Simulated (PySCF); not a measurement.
## C2H8AlNO: NMR shielding calculation

- system: C2H8AlNO
- method: GIAO BLYP/pcSseg-2 NMR shielding, non-relativistic, gas phase (PySCF 2.14.0)

The geometry comes from this level: PBE0-D3(BJ)/def2-SVP. Figures and captions count atoms from 1; the log counts them from 0 in places.

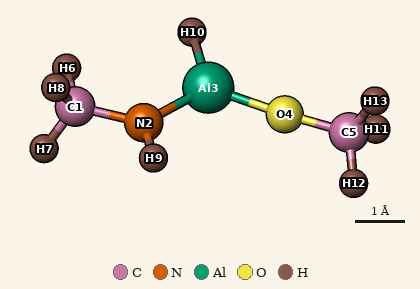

Figure 1. The structure (ball-and-stick view, seen at a tilt; atoms are numbered from 1 in the order of the input). Sticks mark near contacts.

**The input**
```
{"job": {"kind": "nmr", "xc": "BLYP", "basis": "pcSseg-2", "pop": false}, "charge": 0, "multiplicity": 1}
C     -2.639573    -0.374674    -0.480254
N     -1.198617    -0.445260    -0.483553
Al    -0.065671     0.566551     0.431934
O      1.578198     0.298862     0.268355
C      2.940388     0.147693     0.210250
H     -2.978794     0.434940     0.186312
H     -3.064134    -0.159927    -1.479205
H     -3.117884    -1.303923    -0.116742
H     -0.848686    -1.180634    -1.089500
H     -0.636999     1.695121     1.378204
H      3.466680     1.114018     0.324083
H      3.261198    -0.290218    -0.753600
H      3.309474    -0.520793     1.010564
```

The first line tells a small driver script what to run in PySCF; the rest is the geometry in Å.

Hardware: 1 CPU thread, shared host.

Command:
```bash
OMP_NUM_THREADS=1 python <driver script> task.json out
```

**The program's output**
```
coarse grid: 10904 points
cycle   1  E = -453.2775568720  dE =  3.219e-01  |g| = 1.102e+00  |ddm| = 2.441e+00
cycle   2  E = -451.8739271467  dE =  1.404e+00  |g| = 2.699e+00  |ddm| = 3.282e+00
cycle   3  E = -453.4909393176  dE = -1.617e+00  |g| = 3.304e-01  |ddm| = 2.966e+00
cycle   4  E = -453.5001146471  dE = -9.175e-03  |g| = 2.720e-01  |ddm| = 3.370e-01
cycle   5  E = -453.5149030979  dE = -1.479e-02  |g| = 6.480e-02  |ddm| = 1.736e-01
cycle   6  E = -453.5158097495  dE = -9.067e-04  |g| = 2.240e-02  |ddm| = 5.286e-02
cycle   7  E = -453.5159176290  dE = -1.079e-04  |g| = 4.106e-03  |ddm| = 1.265e-02
cycle   8  E = -453.5159215657  dE = -3.937e-06  |g| = 9.096e-04  |ddm| = 3.905e-03
final grid: 99488 points
cycle   9  E = -453.5254541109  dE = -9.923e-05  |g| = 8.532e-03  |ddm| = 3.784e-02
cycle  10  E = -453.5254179524  dE =  3.616e-05  |g| = 1.530e-02  |ddm| = 1.302e-02
cycle  11  E = -453.5254681718  dE = -5.022e-05  |g| = 2.922e-03  |ddm| = 9.214e-03
cycle  12  E = -453.5254700271  dE = -1.855e-06  |g| = 5.070e-04  |ddm| = 1.943e-03
cycle  13  E = -453.5254700816  dE = -5.456e-08  |g| = 1.872e-04  |ddm| = 4.694e-04
cycle  14  E = -453.5254700882  dE = -6.598e-09  |g| = 7.683e-05  |ddm| = 1.632e-04
cycle  15  E = -453.5254700892  dE = -9.376e-10  |g| = 2.787e-05  |ddm| = 5.906e-05
```

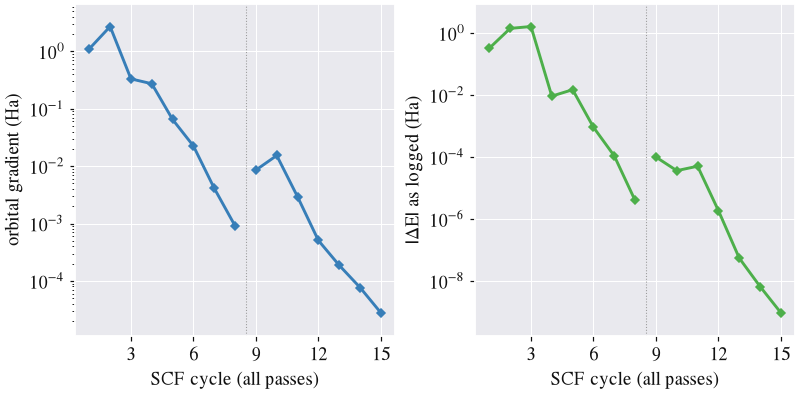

Figure 2. Convergence of the self-consistent field: orbital gradient and size of the energy change against the SCF cycle. The dotted line marks the change from a coarse to the final integration grid. The first 8 cycles use a coarse grid, the final grid takes over at cycle 9, and the field converges after 15 cycles in all.

```
converged SCF energy = -453.5254700892

GIAO shielding tensors (ppm)
atom      isotropic    diamagn.    paramagn.     s11        s22        s33       span
  0 C      143.595     231.073     -87.478    114.005    140.608    176.171     62.167
  1 N      200.519     320.582    -120.063    147.125    206.195    248.238    101.113
  2 Al     425.621     796.501    -370.880    379.509    414.596    482.759    103.250
  3 O      296.873     399.140    -102.268    249.820    314.378    326.420     76.600
  4 C      118.242     231.318    -113.076     88.758     89.889    176.079     87.321
  5 H       28.503      28.324       0.179     25.016     27.370     33.123      8.107
  6 H       28.518      27.077       1.441     23.388     26.774     35.391     12.003
  7 H       28.516      27.130       1.386     23.371     26.771     35.404     12.033
  8 H       30.331      34.490      -4.160     23.496     30.005     37.490     13.994
  9 H       27.186      30.089      -2.903     23.756     25.889     31.912      8.156
 10 H       27.162      27.373      -0.211     23.135     24.842     33.510     10.374
 11 H       27.289      28.271      -0.982     23.115     25.046     33.706     10.591
 12 H       27.259      27.804      -0.545     23.233     24.872     33.671     10.437
```

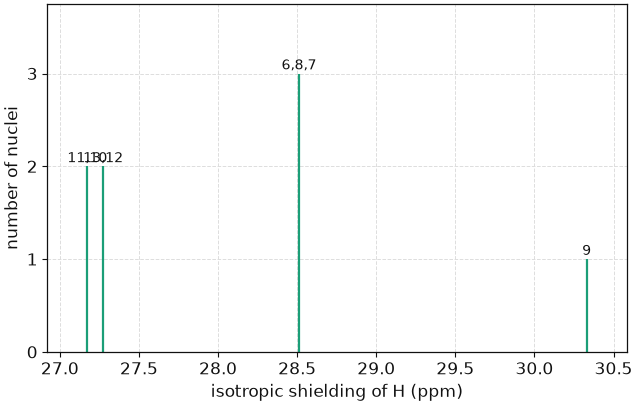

Figure 3. Isotropic shieldings of the hydrogen nuclei in this fixed geometry, labelled by atom number; shielding grows to the right, so chemical shift grows to the left. The least shielded is H11 (27.2 ppm), the most shielded H9 (30.3 ppm).

**Results in brief**

| quantity | value |
| --- | --- |
| outcome | converged |
| total energy | −453.525470 hartree |
| HOMO | −5.19 eV |
| LUMO | −0.60 eV |
| dipole moment | 1.01 D |
| isotropic shielding, C | 118.2 to 143.6 ppm |
| isotropic shielding, N | 200.5 ppm |
| isotropic shielding, Al | 425.6 ppm |
| isotropic shielding, O | 296.9 ppm |
| isotropic shielding, H | 27.2 to 30.3 ppm |
| wall time | 37 s |
| peak memory | 0.88 GiB |

Hardware: one thread of Arm Neoverse V2. The machine was shared with other jobs.
